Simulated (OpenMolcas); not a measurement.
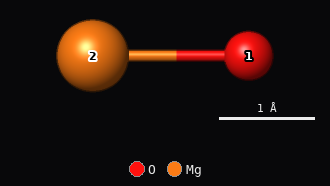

Fig. 1: The structure (ball-and-stick view, seen on its broad side; atoms are numbered from 1 in the order of the input). Sticks mark near contacts. Bond lengths as drawn: Mg–O 1.64 Å.

# Run report: MgO, single-point calculation (part 1 of 2)

MgO (magnesium oxide), computed with CCSD(T)/ANO-RCC-VDZP, RHF, DKH3, in an applied electric field (OpenMolcas 26.06).

The geometry comes from this level: GFN2-xTB.

### Input file
```
>>> EXPORT MOLCAS_PRINT=2

&GATEWAY
 BasisSet
 O.ANO-RCC-VDZP....
 O1 0.000000 0.000000 0.000000 angstrom
 End of Basis
 BasisSet
 Mg.ANO-RCC-VDZP....
 Mg2 0.000000 0.000000 1.641970 angstrom
 End of Basis

&SEWARD
 Relativistic = R03O02
 Expert

&FFPT
 Dipole
 Z 0.005

&SCF
 PrOrbitals = 0

&RASSCF
 FileOrb = $Project.ScfOrb
 Spin = 1
 Nactel = 0 0 0
 Inactive = 10
 Ras2 = 0
 OutOrbitals = Canonical
 OrbListing = Nothing

&MOTRA
 JobIph
 Frozen = 2

&CCSDT
 CCT
 Triples = 2
 Iterations = 50
 Extrapolation = 5 4
```

Machine: 1 thread of Intel Xeon (Granite Rapids), 16 GiB of memory available, shared host.

Launch command:
```bash
export MOLCAS_MEM=1860
pymolcas job.inp > job.log
```

### Log
```
--- Start Module: gateway ---

                                              &GATEWAY

                       available to each process: 1.9 GB of memory, 1 thread

++    Symmetry information:
      ---------------------

                    Character Table for C1

                             E
                    a        1  x, y, xy, Rz, z, xz, Ry, yz, Rx, I
--

++    Basis set information:
      ----------------------

      Basis set label: O.ANO-RCC...3S2P1D.

      Electronic valence basis set:
      ------------------
      Associated Effective Charge   8.000000 au
      Associated Actual Charge      8.000000 au
      Nuclear Model: Point charge

      Shell  nPrim  nBasis  Cartesian Spherical Contaminant
         s      14       3        X
         p       9       2        X
         d       4       1                 X

      Basis set label: MG.ANO-RCC...4S3P1D.

      Electronic valence basis set:
      ------------------
      Associated Effective Charge  12.000000 au
      Associated Actual Charge     12.000000 au
      Nuclear Model: Point charge

      Shell  nPrim  nBasis  Cartesian Spherical Contaminant
         s      17       4        X
         p      12       3        X
         d       6       1                 X
--

++    Molecular structure info:
      -------------------------

                    ************************************************
                    **** Cartesian Coordinates / bohr, angstrom ****
                    ************************************************

     Center  Label                x              y              z                     x              y              z
        1      O1               0.000000       0.000000       0.000000              0.000000       0.000000       0.000000
        2      MG2              0.000000       0.000000       3.102874              0.000000       0.000000       1.641970
--

            Nuclear Potential Energy             30.93906235 au

--- Stop Module: gateway /rc=_RC_ALL_IS_WELL_ ---

--- Start Module: seward ---

                                              &SEWARD

                       available to each process: 1.9 GB of memory, 1 thread

 ###############################################################################
 ###    WARNING:  EXPERT option is ON!                                       ###
 ###############################################################################
               SEWARD will generate:
                  Multipole Moment integrals up to order  2
                  Kinetic Energy integrals
                  Nuclear Attraction integrals (point charge)
                  One-Electron Hamiltonian integrals
                  Velocity integrals
                  Relativistic Douglas-Kroll-Hess integrals:
                    - Parametrization         : OPT
                    - DKH order of Hamiltonian: 3
                    - DKH order of Properties : 2
                         - multipole moment operators
                         - electric potential operators
                         - contact operators
                  Orbital angular momentum around (  0.0000   0.0000   1.8615 )
                  Velocity quadrupole around (  0.0000   0.0000   1.8615 )
                  Atomic mean-field integrals
                  Two-Electron Repulsion integrals

                   Integrals are discarded if absolute value <: 1.00E-14
                   Integral cutoff threshold is set to       <: 1.00E-16

            Nuclear Potential Energy             30.93906235 au

      Basis set specifications :
      Symmetry species         a
      Basis functions           32

--- Stop Module: seward /rc=_RC_ALL_IS_WELL_ ---
--- Module seward spent 1 second ---

--- Start Module: ffpt ---

                                               &FFPT

                       available to each process: 1.9 GB of memory, 1 thread

      Header of the ONEINT file:
      --------------------------

      Cartesian coordinates in angstrom:
      -----------------------------------------------------
      No.  Label        X            Y            Z
      -----------------------------------------------------
       1   O1         0.00000000   0.00000000   0.00000000
       2   MG2        0.00000000   0.00000000   1.64197000
      -----------------------------------------------------
      Nuclear repulsion energy =   30.93906235

      The following tasks will be executed:
      -------------------------------------

      FFPT    DIPO    COMP    COMP0   Z= 0.005000

--- Stop Module: ffpt /rc=_RC_ALL_IS_WELL_ ---

--- Start Module: scf ---

                                                &SCF

                       available to each process: 1.9 GB of memory, 1 thread

++    Input section:
      --------------

      Header of the integral files:

      Cartesian coordinates in angstrom:
      -----------------------------------------------------
      No.  Label        X            Y            Z
      -----------------------------------------------------
       1   O1         0.00000000   0.00000000   0.00000000
       2   MG2        0.00000000   0.00000000   1.64197000
      -----------------------------------------------------
      Nuclear repulsion energy =   30.93908511
--

++    Orbital specifications:
      -----------------------

      Symmetry species               1
                                     a
      Frozen orbitals                0
      Occupied orbitals             10
      Secondary orbitals            22
      Deleted orbitals               0
      Total number of orbitals      32
      Number of basis functions     32
--

      Molecular charge                           0.000

++    Optimization specifications:
      ----------------------------

      SCF Algorithm: Conventional
      Minimized density differences are used
      Number of density matrices in core                 5
      Maximum number of NDDO SCF iterations            400
      Maximum number of HF SCF iterations              400
      Threshold for SCF energy change             1.00E-09
      Threshold for density matrix                1.00E-04
      Threshold for Fock matrix                   1.50E-04
      Threshold for linear dependence             1.00E-09
      Threshold at which DIIS is turned on        1.50E-01
      Maximum depth in the DIIS procedure                5
      Maximum depth in the BFGS Hessian update          30
      Threshold at which QNR/C2DIIS is turned on  7.50E-02
      Threshold for Norm(delta) (QNR/C2DIIS)      1.00E-03
      All orbitals punched on: SCFORB
--

      Input vectors read from INPORB
      Orbital file label: *Guess orbitals

++ Convergence information
                                   SCF        iterations: Energy and convergence statistics

Iter     Tot. SCF        One-elec.       Two-elec.     Energy      Max Dij or  Max Fij      DNorm      TNorm      AccCon     Time
         Energy          Energy          Energy        Change      Delta Norm                                                in Sec.
   1  -274.241148321  -451.002927769   145.822694338   0.00E+00    8.08E-01*   2.44E-01*    6.35E+00   7.30E+01   None         0.
   2  -270.875703870  -427.920518649   126.105729669   3.37E+00*   5.73E-01*   9.63E-02*    4.30E+00   6.89E+01   EDIIS        0.
   3  -274.502254251  -442.014924841   136.573585481  -3.63E+00*   2.47E-01*   1.09E-01*    1.67E+00   7.13E+01   EDIIS        0.
   4  -274.661196257  -447.777038534   142.176757168  -1.59E-01*   1.82E-01*   5.00E-02*    2.71E-01   7.24E+01   EDIIS        0.
   5  -274.686494686  -445.063735113   139.438155318  -2.53E-02*   5.57E-02*   2.96E-02*    1.43E-01   7.19E+01   EDIIS        0.
   6  -274.698141610  -446.522640347   140.885413628  -1.16E-02*   1.82E-02*   9.00E-03*    2.62E-02   7.22E+01   c2DIIS       0.
   7  -274.700488408  -446.094838162   140.455264645  -2.35E-03*   9.97E-03*   1.98E-03*    1.45E-02   7.21E+01   QNRc2DIIS    0.
   8  -274.700642975  -446.147130738   140.507402653  -1.55E-04*   4.03E-02*   2.97E-03*    5.40E-03   7.21E+01   QNRc2DIIS    0.
   9  -274.700949383  -446.098189991   140.458155499  -3.06E-04*   7.32E-03*   1.39E-03*    3.55E-03   7.21E+01   QNRc2DIIS    0.
  10  -274.700984656  -446.088199707   140.448129941  -3.53E-05*   5.73E-03*   8.95E-04*    3.74E-03   7.21E+01   QNRc2DIIS    0.
  11  -274.700997755  -446.075255627   140.435172763  -1.31E-05*   3.12E-04    7.51E-05     1.80E-03   7.21E+01   QNRc2DIIS    0.
  12  -274.700997823  -446.075545962   140.435463030  -6.81E-08*   4.59E-05    2.22E-05     3.07E-04   7.21E+01   QNRc2DIIS    0.
  13  -274.700997825  -446.075480182   140.435397248  -1.21E-09*   2.42E-06    4.15E-06     3.60E-05   7.21E+01   QNRc2DIIS    0.
  14  -274.700997825  -446.075524083   140.435441149  -3.20E-11    1.25E-06    6.01E-07     5.35E-05   7.21E+01   QNRc2DIIS    0.

       Convergence after  14 Iterations
--

 *****************************************************************************************************************************
 *                                             SCF/KS-DFT Program, Final results                                             *
 *                                                       Final Results                                                       *
 *****************************************************************************************************************************

::    Total SCF energy                               -274.7009978246
      One-electron energy                            -446.0755240827
      Two-electron energy                             140.4354411486
      Nuclear repulsion energy                         30.9390851095
      Kinetic energy (interpolated)                   277.2866190850
      Virial theorem                                    0.9906752758
      Total spin, S(S+1)                                0.0000000000
      Total spin, S                                     0.0000000000
      Max non-diagonal density matrix element           0.0000014871
      Max non-diagonal Fock matrix element              0.0000001708

      No orbitals printed

++    Molecular charges:
      ------------------

      Mulliken charges per centre
      ---------------------------

                O1      MG2
      Total    9.2065 10.7935

      N-E     -1.2065  1.2065

      Total electronic charge=   20.000000

      Total            charge=   -0.000000
--

++    Static properties:
      ------------------

      LoProp Charges per center

                   O1       MG2
      Nuclear      8.0000  12.0000
      Electronic  -9.2459 -10.7541

      Total       -1.2459   1.2459
--

++    Natural Bond Order analysis
      ---------------------------
      Based on LoProp computed density
      -------------------------------------------------------------------------------------
      Atom A       Atom B       Bond Order
        O1           MG2            0.748
      -------------------------------------------------------------------------------------
      NBO located      1.495 electrons involved in    1 bonds.
      NBO located      1.000 non-bonded electrons on atom O1
      NBO located      0.929 non-bonded electrons on atom O1
      NBO located      0.989 non-bonded electrons on atom MG2
      NBO located      1.000 non-bonded electrons on atom MG2
      NBO located      0.999 non-bonded electrons on atom MG2
      NBO located      0.999 non-bonded electrons on atom MG2
      The remaining    2.827 electrons are to be considered as diffuse
--

++    Molecular properties:
      ---------------------

      Charge (e):
                      =   -0.0000
      Dipole Moment (debye):
      Origin of the operator (angstrom)=    0.0000    0.0000    0.9851
                   X=  8.2394E-13               Y= -1.2274E-13               Z=  8.1395E+00           Total=  8.1395E+00
      Quadrupole Moment (debye*angstrom):
      Origin of the operator (angstrom)=    0.0000    0.0000    0.9851
                  XX= -1.4773E+01              XY= -1.3822E-13              XZ= -1.3650E-13              YY= -1.4773E+01
                  YZ=  4.9379E-14              ZZ= -1.5440E+01
      In traceless form (debye*angstrom)
                  XX=  3.3331E-01              XY= -2.0733E-13              XZ= -2.0475E-13              YY=  3.3331E-01
                  YZ=  7.4069E-14              ZZ= -6.6662E-01
--

--- Stop Module: scf /rc=_RC_ALL_IS_WELL_ ---

--- Start Module: rasscf ---

                                              &RASSCF

                       available to each process: 1.9 GB of memory, 1 thread

      Header of the ONEINT file:
      --------------------------

      OrdInt status: non-squared

      Cartesian coordinates in angstrom:
      -----------------------------------------------------
      No.  Label        X            Y            Z
      -----------------------------------------------------
       1   O1         0.00000000   0.00000000   0.00000000
       2   MG2        0.00000000   0.00000000   1.64197000
      -----------------------------------------------------
      Nuclear repulsion energy =   30.93908511

++    Wave function specifications:
      -----------------------------

      Number of closed shell electrons          20
      Number of electrons in active shells       0
      Max number of holes in RAS1 space          0
      Max nr of electrons in RAS3 space          0
      Number of inactive orbitals               10
      Number of active orbitals                  0
      Number of secondary orbitals              22
      Spin quantum number                      0.0
      State symmetry                             1
--

++    Orbital specifications:
      -----------------------

      Symmetry species                           1
                                                 a
      Frozen orbitals                            0
      Inactive orbitals                         10
      Active orbitals                            0
      RAS1 orbitals                              0
      RAS2 orbitals                              0
      RAS3 orbitals                              0
      Secondary orbitals                        22
      Deleted orbitals                           0
      Number of basis functions                 32
--

++    CI expansion specifications:
      ----------------------------

      Number of CSFs                             1
      Number of spin combinations                1
      Number of determinants                     1
      Number of root(s) required                 1
      Root chosen for geometry opt.              1
      CI root used                               1

      highest root included in the CI            1
      max. size of the explicit Hamiltonian      1
--
```

Timing: the OpenMolcas run behind this (2 atoms in its input) needed 2.7 s of wall time on one thread of Intel Xeon 6975P-C (Granite Rapids). The machine was shared with other jobs.
